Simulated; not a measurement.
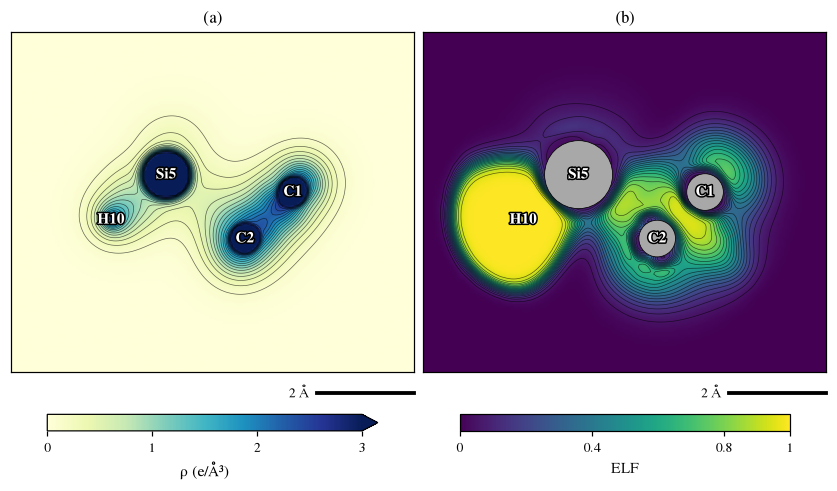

C2H5F2Si (SMILES [CH2+]C[SiH](F)F) (charge +1). (a) electron density; (b) ELF on the plane of atoms C1, C2 and Si5. Grey discs cover the atomic cores in the ELF map.

Geometry: B3LYP-D3(BJ)/def2-SVP.

The calculation used isolated molecule in a Gaussian basis; Kohn-Sham density functional theory, functional PBE0.

Input

```
crystal:
  periodic: [false, false, false]
  atoms:
    - {symbol: C, position_ang: [-0.563983, 0.534072, 0.629687]}
    - {symbol: C, position_ang: [-1.198799, 0.413054, 1.840932]}
    - {symbol: F, position_ang: [1.421240, 1.355466, 2.750806]}
    - {symbol: F, position_ang: [1.158219, -1.242993, 2.364901]}
    - {symbol: Si, position_ang: [0.512947, 0.072245, 2.979382]}
    - {symbol: H, position_ang: [-0.359589, -0.342626, 0.001085]}
    - {symbol: H, position_ang: [-0.180069, 1.501239, 0.279417]}
    - {symbol: H, position_ang: [-1.724947, -0.525262, 2.077886]}
    - {symbol: H, position_ang: [-1.544442, 1.322674, 2.357150]}
    - {symbol: H, position_ang: [-0.052434, -0.069781, 4.321982]}
basis:
  gaussian:
    orbitals: def2-TZVPD
total_charge: 1
hamiltonian:
  xc: {name: PBE0}
output: {forces: true, orbitals: {seedname: orbitals}}
```

Run with:

```sh
dft run input.yaml --threads 2 --pin off --max-ram 4350MiB --events-out events.jsonl --progress --plain --runs-dir runs
```

Describe what can be read from this map.

Answer. The plane passes through C, Si and H nuclei.
C–C (1.37 Å): ρ at the midpoint is about 2.2 e/Å³; the ELF peaks at about 0.95 between the atoms (a covalent bond).
C–Si (2.08 Å): ρ is about 0.56 e/Å³ halfway, with its minimum of 0.5 e/Å³ about 1.3 Å from C; the ELF peaks at about 0.90 between the atoms (localised, covalent bonding).
Si–H (1.46 Å): ρ is about 0.92 e/Å³ halfway; the ELF climbs to about 1 towards the hydrogen, as it does in any bond to H.

The run behind this (10 atoms in its input) took 8.1 s (wall time) on 2 threads of Arm Neoverse V1. The host was shared with other jobs. The program was a development build.
